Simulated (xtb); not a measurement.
**C₂H₁₀GaP: energy and gradient calculation**

System: C₂H₁₀GaP (Ga(PMe2H)H3), multiplicity 3.
Method: GFN1-xTB (xtb 6.7.1).

The geometry is that of the parent species in another charge or spin state. The geometry comes from this level: GFN1-xTB.

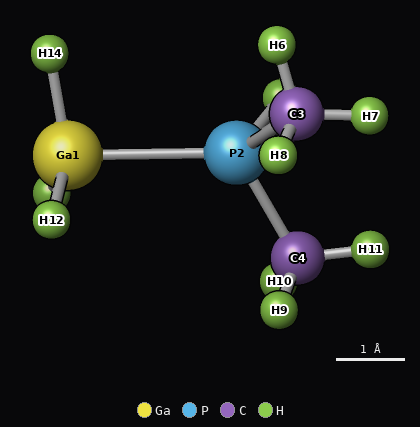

*The structure as given in the input (ball-and-stick view, seen at a tilt; atoms are numbered from 1 in the order of the input). Sticks mark near contacts.*

Bond lengths as drawn: C–H 1.09 Å, C–P 1.85 Å, Ga–H 1.55 Å, Ga–P 2.51 Å and H–P 1.40 Å.

Summary:

- outcome: converged
- electrons treated: 26
- total energy: −13.380852 hartree
- dispersion energy: −0.005022 hartree
- basis functions: 48
- largest force: 3.000 eV/Å
- dipole moment: 3.16 D
- hardware: 1 thread of AMD EPYC (Zen 5), 16 GiB of memory available, shared host
- peak memory: 0.07 GiB

Input (in.coord):
```
$coord angs
    -0.6592200    -0.0217600    -2.3176100  Ga
    -0.3969100    -0.0241000     0.1810000  P
     0.5189600    -1.4105800     0.9872500  C
     0.3779000     1.4452600     0.9894300  C
    -1.5363200    -0.0808600     0.9869400  H
     0.0274900    -2.3567000     0.7580700  H
     0.5710500    -1.3048000     2.0711800  H
     1.5355300    -1.4639700     0.5976900  H
     1.3818000     1.6034100     0.5955300  H
    -0.2088100     2.3370900     0.7672700  H
     0.4461100     1.3409700     2.0726600  H
     0.8366700    -0.0217500    -2.7317900  H
    -1.4461200     1.3071500    -2.4760400  H
    -1.4481500    -1.3493600    -2.4815900  H
$end
```

File xtb.inp:
```
$chrg 0
$spin 2
$end
```

Launch command:
```bash
xtb in.coord --gfn 1 --input xtb.inp --grad > run.log 2> xtb.err
```

Log:
```
* xtb version 6.7.1
   ID    Z sym.   atoms
    1   31 Ga     1
    2   15 P      2
    3    6 C      3, 4
    4    1 H      5-14

           -------------------------------------------------
          |                Calculation Setup                |
           -------------------------------------------------

          program call               : xtb in.coord --gfn 1 --input xtb.inp --grad
          coordinate file            : in.coord
          omp threads                :                     1

           -------------------------------------------------
          |                 G F N 1 - x T B                 |
           -------------------------------------------------

      * Hamiltonian:
        H0-scaling (s, p, d)           1.850000    2.250000    2.000000
        zeta-weighting                 0.000000
      * Dispersion:
        s8                             2.400000
        a1                             0.630000
        a2                             5.000000
        s9                             0.000000
      * Repulsion:
        kExp                           1.500000
        rExp                           1.000000
      * Coulomb:
        alpha                          2.000000
        third order                    atomic
        anisotropic                    false
      * Halogen bond correction:
        rad-scale                      1.300000
        damping                        0.440000

          ...................................................
          :                      SETUP                      :
          :.................................................:
          :  # basis functions                  48          :
          :  # atomic orbitals                  46          :
          :  # shells                           30          :
          :  # electrons                        26          :
          :  # halogen bonds                     0          :
          :  max. iterations                   250          :
          :  Hamiltonian                  GFN1-xTB          :
          :  restarted?                      false          :
          :  GBSA solvation                  false          :
          :  PC potential                    false          :
          :  electronic temp.          300.0000000     K    :
          :  accuracy                    1.0000000          :
          :  -> integral cutoff          0.2500000E+02      :
          :  -> integral neglect         0.1000000E-07      :
          :  -> SCF convergence          0.1000000E-05 Eh   :
          :  -> wf. convergence          0.2000000E-04 e    :
          :  Broyden damping             0.4000000          :
          :  net charge                          0          :
          :  unpaired electrons                  2          :
          ...................................................

 iter      E             dE          RMSdq      gap      omega  full diag
   1    -13.3964102 -0.133964E+02  0.625E+00    0.37       0.0  T
   2    -13.1787793  0.217631E+00  0.457E+00    0.05       1.0  T
   3    -12.6505013  0.528278E+00  0.458E+00    0.29       1.0  T
   4    -13.4794969 -0.828996E+00  0.112E+00    0.34       1.0  T
   5    -13.5006582 -0.211613E-01  0.804E-01    0.32       1.0  T
   6    -13.5152287 -0.145705E-01  0.485E-01    0.29       1.0  T
   7    -13.5003108  0.149179E-01  0.806E-01    0.28       1.0  T
   8    -13.5184951 -0.181843E-01  0.335E-01    0.28       1.0  T
   9    -13.5183030  0.192088E-03  0.353E-01    0.28       1.0  T
  10    -13.5205056 -0.220258E-02  0.242E-01    0.28       1.0  T
  11    -13.5209939 -0.488280E-03  0.216E-01    0.28       1.0  T
  12    -13.5222483 -0.125441E-02  0.117E-01    0.28       1.0  T
  13    -13.5227689 -0.520631E-03  0.833E-03    0.28       3.2  T
  14    -13.5227694 -0.542560E-06  0.737E-03    0.28       3.6  T
  15    -13.5227707 -0.125952E-05  0.443E-03    0.28       6.0  T
  16    -13.5227714 -0.669409E-06  0.139E-03    0.28      19.3  T
  17    -13.5227713  0.280039E-07  0.165E-03    0.28      16.2  T
  18    -13.5227714 -0.919194E-07  0.560E-04    0.28      47.8  T
  19    -13.5227715 -0.117476E-07  0.480E-05    0.28     557.1  T
  20    -13.5227715 -0.703899E-10  0.216E-05    0.28    1237.3  T

   *** convergence criteria satisfied after 20 iterations ***

         #    Occupation            Energy/Eh            Energy/eV
      -------------------------------------------------------------
         1        2.0000           -0.7679551             -20.8971
       ...           ...                  ...                  ...
         8        2.0000           -0.5216387             -14.1945
         9        2.0000           -0.4872255             -13.2581
        10        2.0000           -0.4788583             -13.0304
        11        1.9324           -0.4441316             -12.0854
        12        1.8805           -0.4435349             -12.0692
        13        1.1871           -0.4402421             -11.9796
        14        0.9955           -0.2156408              -5.8679 (HOMO)
        15        0.0045           -0.2053862              -5.5888 (LUMO)
        16                         -0.1340082              -3.6465
        17                         -0.1167260              -3.1763
        18                         -0.1145237              -3.1163
        19                         -0.1107788              -3.0144
       ...                                ...                  ...
        46                          1.2762677              34.7290
      -------------------------------------------------------------
                  HL-Gap            0.0102547 Eh            0.2790 eV
             Fermi-level           -0.3260757 Eh           -8.8730 eV

 transition dipole moment (au) for excitation:          13          14
     X       Y       Z
   0.0402  -0.9758   0.0033  total (au/Debye):    0.977   2.482
 dE (eV)             :    6.112
 oscillator strength :  0.20199E+00

 SCC (total)                   0 d,  0 h,  0 min,  0.013 sec
 SCC setup                      ...        0 min,  0.000 sec (  0.593%)
 Dispersion                     ...        0 min,  0.000 sec (  0.324%)
 classical contributions        ...        0 min,  0.000 sec (  0.162%)
 integral evaluation            ...        0 min,  0.002 sec ( 15.068%)
 iterations                     ...        0 min,  0.004 sec ( 31.991%)
 molecular gradient             ...        0 min,  0.004 sec ( 29.219%)
 printout                       ...        0 min,  0.003 sec ( 22.583%)

         :::::::::::::::::::::::::::::::::::::::::::::::::::::
         ::                     SUMMARY                     ::
         :::::::::::::::::::::::::::::::::::::::::::::::::::::
         :: total energy             -13.380851706740 Eh    ::
         :: gradient norm              0.076899940820 Eh/a0 ::
         :: HOMO-LUMO gap              0.279043248711 eV    ::
         ::.................................................::
         :: SCC energy               -13.522771453572 Eh    ::
         :: -> electrostatic           0.005014476793 Eh    ::
         :: repulsion energy           0.146942046777 Eh    ::
         :: dispersion energy         -0.005022299945 Eh    ::
         :: halogen bond corr.         0.000000000000 Eh    ::
         :: add. restraining           0.000000000000 Eh    ::
         :: total charge               0.000000000000 e     ::
         :::::::::::::::::::::::::::::::::::::::::::::::::::::

           -------------------------------------------------
          |                Property Printout                |
           -------------------------------------------------

    * Orbital Energies and Occupations

         #    Occupation            Energy/Eh            Energy/eV
      -------------------------------------------------------------
         1        2.0000           -0.7679551             -20.8971
         2        2.0000           -0.6338886             -17.2490
         3        2.0000           -0.6245482             -16.9948
         4        2.0000           -0.5588494             -15.2071
         5        2.0000           -0.5441544             -14.8072
         6        2.0000           -0.5344801             -14.5439
         7        2.0000           -0.5262245             -14.3193
         8        2.0000           -0.5216387             -14.1945
         9        2.0000           -0.4872255             -13.2581
        10        2.0000           -0.4788583             -13.0304
        11        1.9324           -0.4441316             -12.0854
        12        1.8805           -0.4435349             -12.0692
        13        1.1871           -0.4402421             -11.9796
        14        0.9955           -0.2156408              -5.8679 (HOMO)
        15        0.0045           -0.2053862              -5.5888 (LUMO)
        16                         -0.1340082              -3.6465
        17                         -0.1167260              -3.1763
        18                         -0.1145237              -3.1163
        19                         -0.1107788              -3.0144
        20                         -0.1078006              -2.9334
        21                         -0.1037186              -2.8223
        22                         -0.0905052              -2.4628
        23                         -0.0610361              -1.6609
        24                         -0.0528671              -1.4386
        25                         -0.0519649              -1.4140
       ...                                ...                  ...
        46                          1.2762677              34.7290
      -------------------------------------------------------------
                  HL-Gap            0.0102547 Eh            0.2790 eV
             Fermi-level           -0.3260757 Eh           -8.8730 eV

  Mulliken/CM5 charges         n(s)   n(p)   n(d)
     1Ga    0.21048  0.05491   1.188  1.392  0.209
     2P     0.08305 -0.11687   1.699  2.768  0.450
     3C    -0.10003 -0.21526   1.055  3.045  0.000
     4C    -0.10031 -0.21559   1.055  3.045  0.000
     5H     0.04603  0.13381   0.954  0.000  0.000
     6H     0.00747  0.06175   0.993  0.000  0.000
     7H     0.04762  0.10160   0.952  0.000  0.000
     8H     0.03301  0.08750   0.967  0.000  0.000
     9H     0.03265  0.08713   0.967  0.000  0.000
    10H     0.00856  0.06286   0.991  0.000  0.000
    11H     0.04755  0.10152   0.952  0.000  0.000
    12H    -0.10863 -0.05100   1.109  0.000  0.000
    13H    -0.10406 -0.04648   1.104  0.000  0.000
    14H    -0.10338 -0.04588   1.103  0.000  0.000

Wiberg/Mayer (AO) data.
largest (>0.10) Wiberg bond orders for each atom

 ---------------------------------------------------------------------------
     #   Z sym  total        # sym  WBO       # sym  WBO       # sym  WBO
 ---------------------------------------------------------------------------
     1  31 Ga   3.140 --    12 H    0.823    14 H    0.810    13 H    0.810
                             2 P    0.548
     2  15 P    3.596 --     3 C    0.900     4 C    0.899     5 H    0.899
                             1 Ga   0.548
     3   6 C    3.931 --     6 H    0.968     8 H    0.966     7 H    0.937
                             2 P    0.900
     4   6 C    3.931 --    10 H    0.968     9 H    0.966    11 H    0.937
                             2 P    0.899
     5   1 H    0.985 --     2 P    0.899
     6   1 H    1.100 --     3 C    0.968
     7   1 H    0.997 --     3 C    0.937
     8   1 H    1.026 --     3 C    0.966
     9   1 H    1.027 --     4 C    0.966
    10   1 H    1.098 --     4 C    0.968
    11   1 H    0.997 --     4 C    0.937
    12   1 H    0.887 --     1 Ga   0.823
    13   1 H    0.912 --     1 Ga   0.810
    14   1 H    0.916 --     1 Ga   0.810
 ---------------------------------------------------------------------------

Topologies differ in total number of bonds
Writing topology from bond orders to xtbtopo.mol

 dipole moment from electron density (au)
     X       Y       Z
   0.4520   0.0279   1.1560  total (Debye):    3.156

           -------------------------------------------------
          | TOTAL ENERGY              -13.380851706740 Eh   |
          | GRADIENT NORM               0.076899940820 Eh/α |
          | HOMO-LUMO GAP               0.279043248711 eV   |
           -------------------------------------------------

------------------------------------------------------------------------
------------------------------------------------------------------------
 total:
 *  cpu-time:     0 d,  0 h,  0 min,  0.018 sec
 * ratio c/w:     1.000 speedup
 SCF:
 *  cpu-time:     0 d,  0 h,  0 min,  0.013 sec
 * ratio c/w:     1.000 speedup
```

Standard error:
```
normal termination of xtb
```

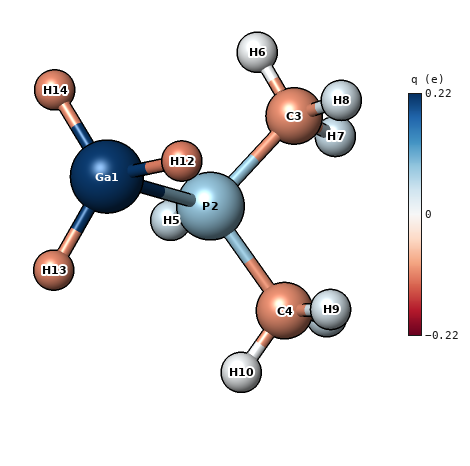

*Mulliken charges, as the colour of each atom (ball-and-stick view, seen at a tilt; atoms are numbered from 1 in the order of the input).*

By element: Ga +0.21, P +0.08, C −0.10 and H −0.11 to +0.05 e.
